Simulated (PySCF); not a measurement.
## Electronic structure of InAt in real space

```xyz
2

In    0.0000    0.0000   -1.8660
At    0.0000    0.0000    1.0210
```

Core potentials replace the inner electrons of In and At.

Computed with PBE0/def2-SVPD, non-relativistic Hamiltonian with scalar-relativistic core potentials where named, at a bond length of 2.887 Å in PySCF.

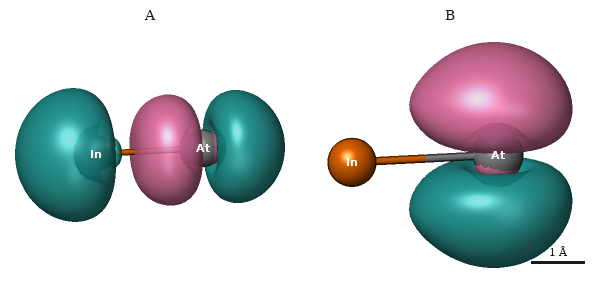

Figure 1. Two frontier orbitals, each drawn at the value that holds 80 % of its norm (teal and pink are the two phases), in no order; of a degenerate pair one member is drawn.

### Name the orbitals and rank them from lowest to highest energy.

Orbital B: π, occupied, −6.82 eV; mainly on At (95 %).
Orbital A: σ, occupied, −6.68 eV; shared between the atoms (In 45 %, At 55 %).

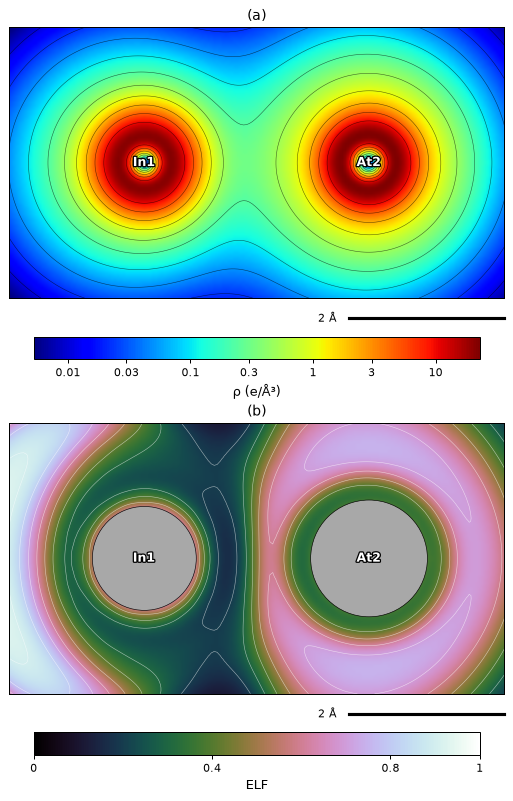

Figure 2. (a) electron density; (b) electron localisation function on a plane that holds the molecular axis. Grey discs cover the atomic cores in the ELF map.

### Describe what can be read from this map.

- Atoms in the plane: In and At.
- In–At (2.89 Å): ρ is about 0.33 e/Å³ halfway; the ELF peaks at about 0.60 in the valence shell of At, 1.3 Å from its nucleus, and drops to about 0.15 between the two atoms.

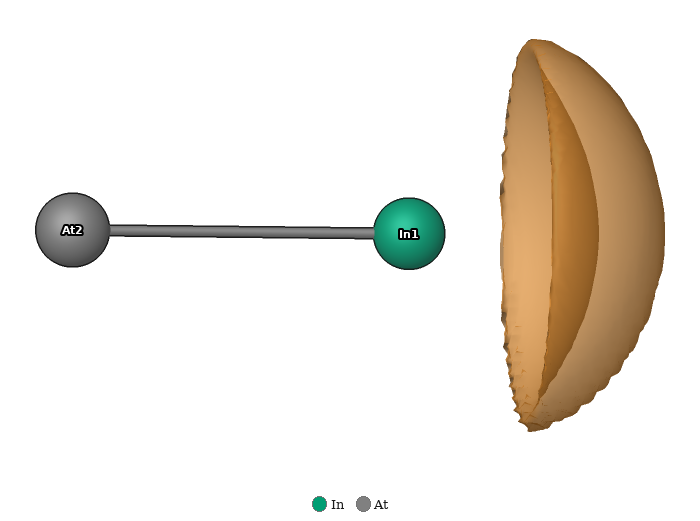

Figure 3. Isosurface of the electron localisation function at 0.8 (orange), seen from one side. Core shells and regions of very low density are left out.

### Where are the electrons localised?

At this value the surface marks out one lobe on In, pointing away from the bonds (lone pairs).
